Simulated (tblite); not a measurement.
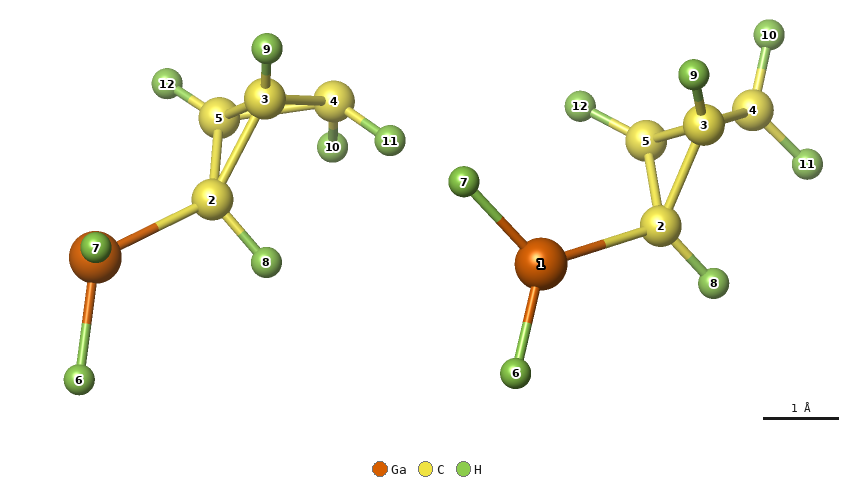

Two geometries of C4H7Ga, drawn at one scale. One is the start of a relaxation, the other its converged end. Style: ball-and-stick. Shown from a free direction.

Computed with GFN2-xTB geometry optimisation, gas phase (tblite). 

**Which of the two is the end point?**

The right one is the relaxed one. After 107 geometry steps the energy has fallen by 501.6 kJ/mol. The largest move after the best rigid fit is that of H10, 1.63 Å. By element the largest moves are H 1.63 Å, C 0.46 Å, Ga 0.38 Å. Some distances before and after: C3–C5 1.365 → 1.481 Å, Ga1–H6 1.665 → 1.583 Å, Ga1–C2 1.930 → 2.009 Å, C3–C4 1.569 → 1.495 Å. Bond angles that change, for instance: C5–C4–H10 86.4° → 117.9°, C3–C4–H11 88.5° → 118.8°, H6–Ga1–H7 90.6° → 115.2°. Cost: 0.41 s on 1 thread of Intel(R) Xeon(R) Platinum 8488C (shared host).
